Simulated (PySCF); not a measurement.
C₅H₁₀OSi₂

```xyz
18

C     1.5373   -0.6006    1.6867
C     1.8961    0.5320    1.1023
Si    1.4971    1.0124   -0.6773
C     0.0663   -0.0305   -1.3272
C     0.3227   -0.9853   -2.1490
O     0.5547   -1.8486   -2.8996
Si   -1.7223    0.2753   -0.8006
C    -2.1058   -0.6812    0.7947
H     0.9612   -1.3472    1.1629
H     1.7994   -0.8399    2.7068
H     2.4802    1.2418    1.6763
H     1.0766    2.4199   -0.7129
H     2.6910    0.8189   -1.5102
H    -2.6326   -0.1584   -1.8682
H    -1.8688    1.7177   -0.5711
H    -1.9634   -1.7502    0.6592
H    -1.4636   -0.3624    1.6108
H    -3.1346   -0.5247    1.1049
```

Geometry: GFN2-xTB.

Theory: PySCF 2.14.0, PBE0/pcSseg-1, SCF density, gas phase, non-relativistic.

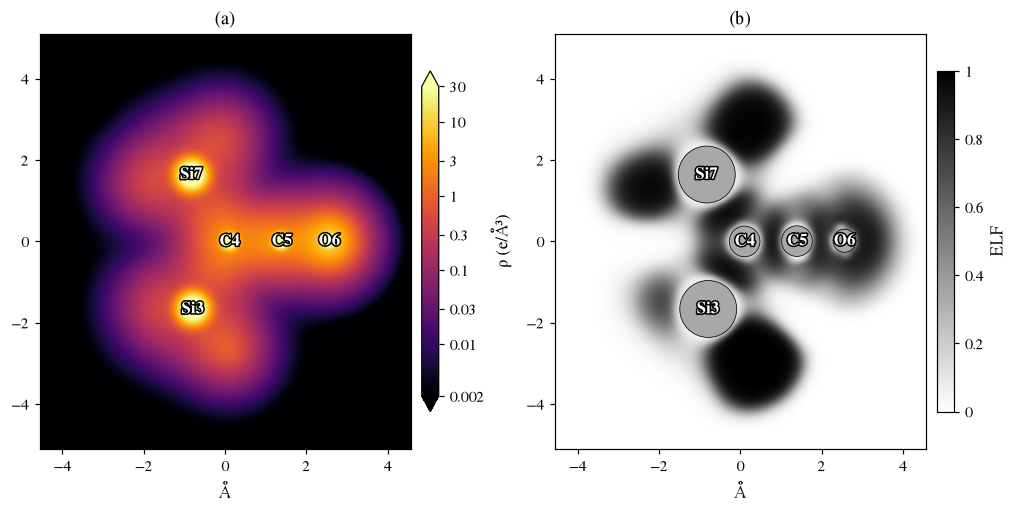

Figure 1. (a) electron density; (b) electron localisation function on the plane of atoms Si3, C4 and C5. Grey discs cover the atomic cores in the ELF map.

Question: What do the fields say about this system?

Answer: The plane passes through Si, C and O nuclei.
C–O (1.17 Å): the density is about 3.6 e/Å³ at the midpoint; the ELF peaks at about 0.85 between the atoms: a multiple bond.
C–C (1.29 Å): ρ at the midpoint is about 2.4 e/Å³; the ELF peaks at about 0.90 between the atoms: a short, multiple covalent bond.
C–Si (1.89 Å): ρ is about 0.84 e/Å³ halfway; the ELF peaks at about 0.95 between the atoms; a shared electron pair.
The ELF also peaks beside O6, away from the bonds: lone-pair regions.

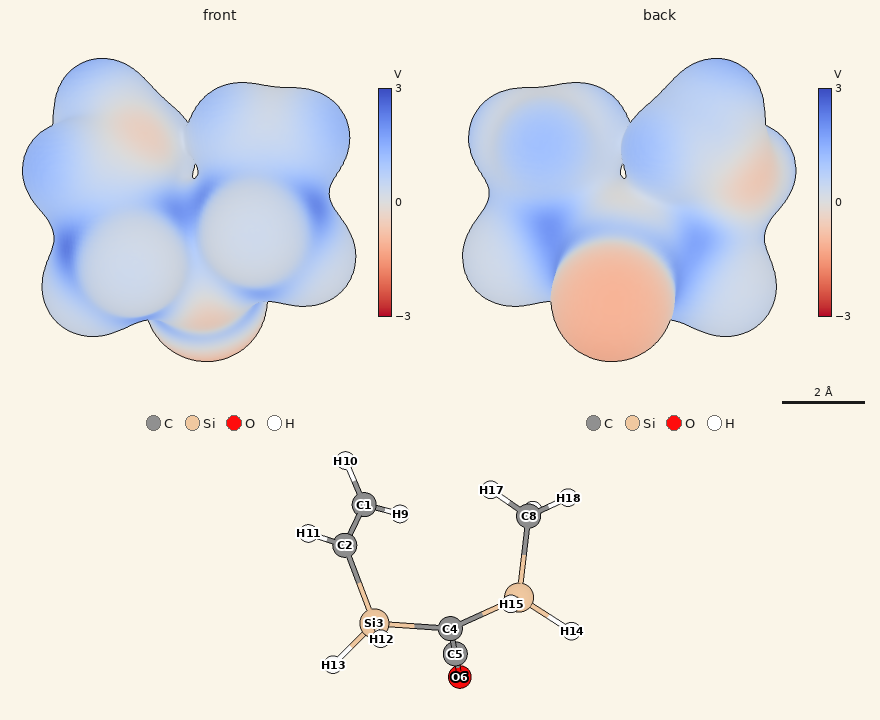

Figure 2. The molecular electrostatic potential painted on the density surface at 0.004 e/bohr³, seen from the front and from behind; red is negative and blue positive. The bare structure is drawn below in the same view.

Question: Where is the surface potential most negative and most positive?

Answer: The most negative region (about −1.1 V) lies over O6, the most positive (about +2.0 V) over Si3 and Si7. O6 is a likely acceptor of a hydrogen bond.

Time and hardware: the PBE0/pcSseg-1 NMR shielding run behind this (18 atoms in its input) took 81 s of wall time on one thread of Arm Neoverse N1, with a peak memory of 0.8 GiB. The host was shared with other jobs.
